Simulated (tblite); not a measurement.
```xyz
16
charge 0, multiplicity 1
C     2.9501    0.7484   -0.1651
C     1.8408    0.0804    0.1489
C     0.5315    0.5085   -0.2638
C    -0.6476   -0.0917    0.0003
C    -0.8413   -1.3455    0.7890
C    -1.8648    0.5143   -0.5168
N    -2.9923   -0.0108   -0.2952
H     2.9177    1.6530   -0.7505
H     3.9246    0.4175    0.1498
H     1.9130   -0.8229    0.7374
H     0.5182    1.4194   -0.8525
H     0.0921   -1.7619    1.1513
H    -1.3500   -2.0809    0.1684
H    -1.4969   -1.1371    1.6325
H    -1.7147    1.4378   -1.0964
H    -3.7881    0.4806   -0.6944
```

Describe the molecule in this file.

Formula C₆H₉N. As SMILES it reads `[H]/N=C/C(C)=C/C=C`. It has no ring. Among its groups: alkene, imine. The point group is Cs. Coordination: 5 C trigonal planar; 1 C tetrahedral; 1 N bent.

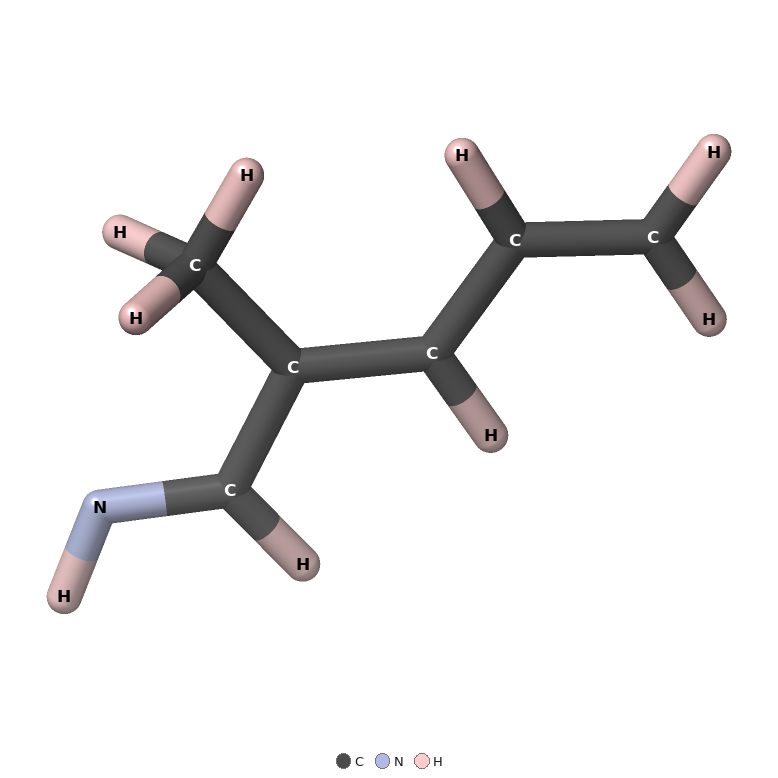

(Drawn from a calculation with tblite.)
